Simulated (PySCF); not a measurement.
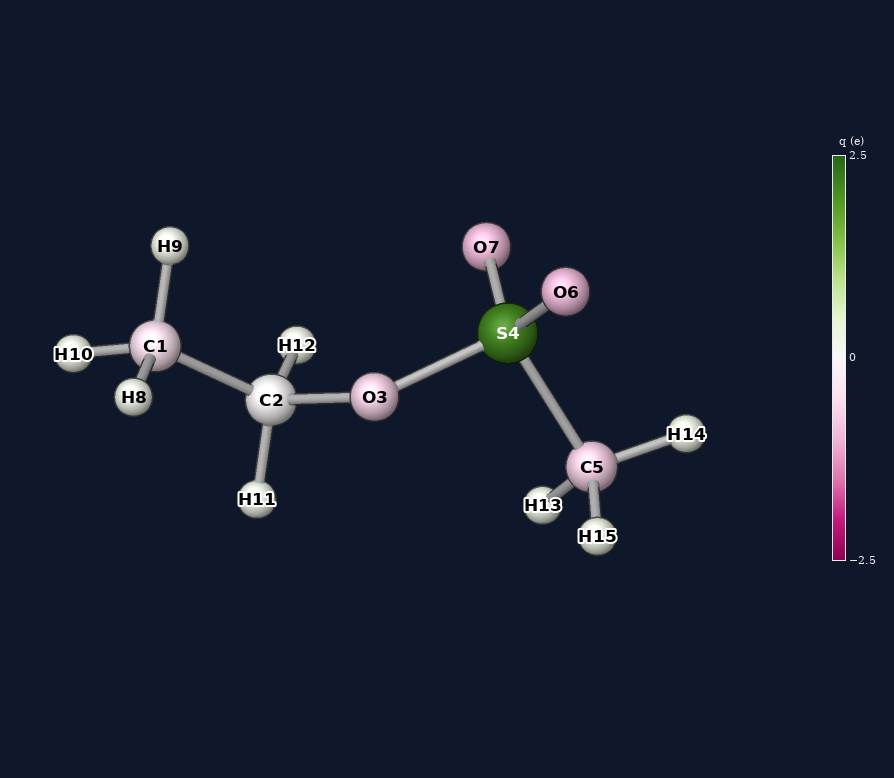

Atoms are coloured by their IAO charges. The geometry was computed by an optimisation with PBE0-D3(BJ)/def2-SVP. No frequency run is at hand to confirm it as a minimum. Method: PBE0/pcSseg-1 in acetonitrile (IEF-PCM) (PySCF 2.14.0).

List the IAO charges.

| atom | value (e) |
| --- | --- |
| C1 | −0.42 |
| C2 | −0.06 |
| O3 | −0.61 |
| S4 | 2.15 |
| C5 | −0.63 |
| O6 | −0.89 |
| O7 | −0.89 |
| H8 | 0.15 |
| H9 | 0.15 |
| H10 | 0.16 |
| H11 | 0.15 |
| H12 | 0.15 |
| H13 | 0.19 |
| H14 | 0.20 |
| H15 | 0.20 |

Cost: the PBE0/pcSseg-1 NMR shielding run behind this (15 atoms in its input) took 35 s of wall time on one thread (processor not recorded).
